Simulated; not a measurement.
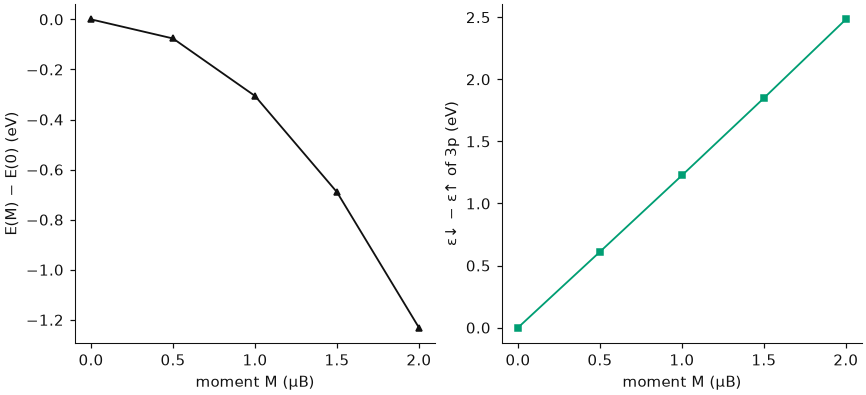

For Ar²⁺ in [Ne] 3s2 3p4, the spin moment of the 3p shell is fixed at a series of values. Theory: non-relativistic Kohn-Sham, PBE, spin-polarised, spherical densities, point nucleus (computed with the in-house radial solver). The plot shows the energy and the exchange splitting.

> What is the spin-polarisation energy, and which exchange integral follows?

The energy falls with the moment, to −1.23 eV at M = 2 μB, the largest moment run, in line with Hund's first rule (at fractional spins the functional's fractional-spin error adds to the fall). A fit E = −I M²/4 gives an exchange integral I of about 1.2 eV, and the exchange splitting grows nearly in proportion to M, to 2.48 eV (1.2 eV per μB).

Time and hardware: 5 timed runs behind this needed 0.13 s of wall time each, on one thread (processor not recorded).
